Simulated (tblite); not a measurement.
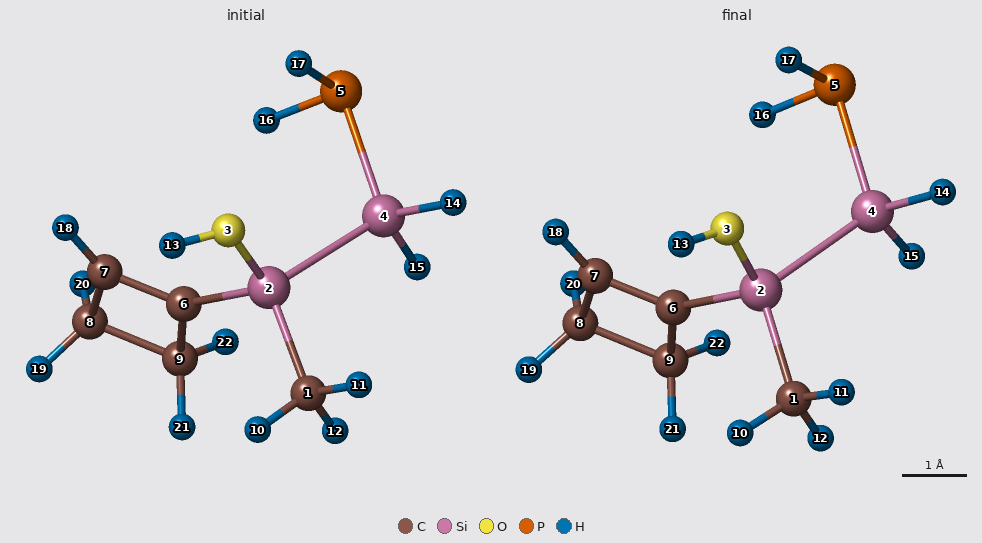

The structure of C5H13OPSi2 before (left) and after (right) a relaxation, at one scale.

The picture is a ball-and-stick view, seen from a free direction.

Computed with GFN2-xTB geometry optimisation, gas phase (tblite 0.8.0). 

What changed between the two?

After 67 geometry steps the energy has fallen by 18.0 kJ/mol. The largest move after the best rigid fit is that of H13, 0.34 Å. By element the largest moves are H 0.34 Å, O 0.16 Å, C 0.12 Å, P 0.11 Å, Si 0.08 Å. Near-neighbour distances that change, for instance: C1–Si2 1.868 → 1.909 Å, P5–H17 1.418 → 1.383 Å, Si4–P5 2.214 → 2.244 Å, P5–H16 1.413 → 1.385 Å. Bond angles that change, for instance: O3–Si2–Si4 110.7° → 102.5°, C1–Si2–Si4 107.9° → 114.1°, Si2–O3–H13 116.3° → 122.4°. Cost: 2.9 s on 1 thread of Intel(R) Xeon(R) Processor @ 2.50GHz (shared host).
